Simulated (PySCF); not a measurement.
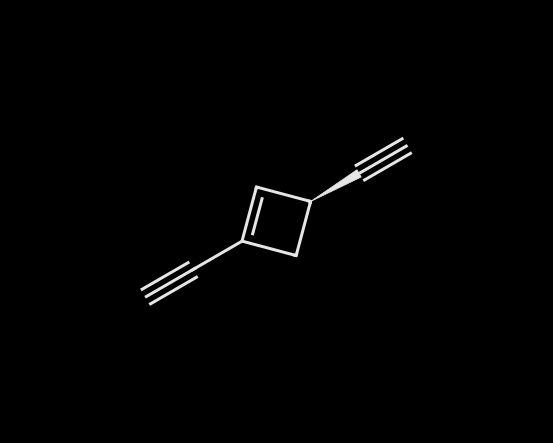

The geometry was computed by an optimisation with GFN2-xTB. No frequency run is at hand to confirm it as a minimum. Method: B3LYP/pcJ-1, gas phase (PySCF 2.14.0).

### Give the dipole moment at this level.

0.47 D.

### Give the LUMO energy (Kohn–Sham orbital) at this level.

−1.18 eV.

### Give the HOMO energy (Kohn–Sham orbital) at this level.

−6.83 eV.

Time and hardware: the B3LYP/pcJ-1 indirect spin-spin coupling run behind this (14 atoms in its input) needed 55 s on one thread (processor not recorded).
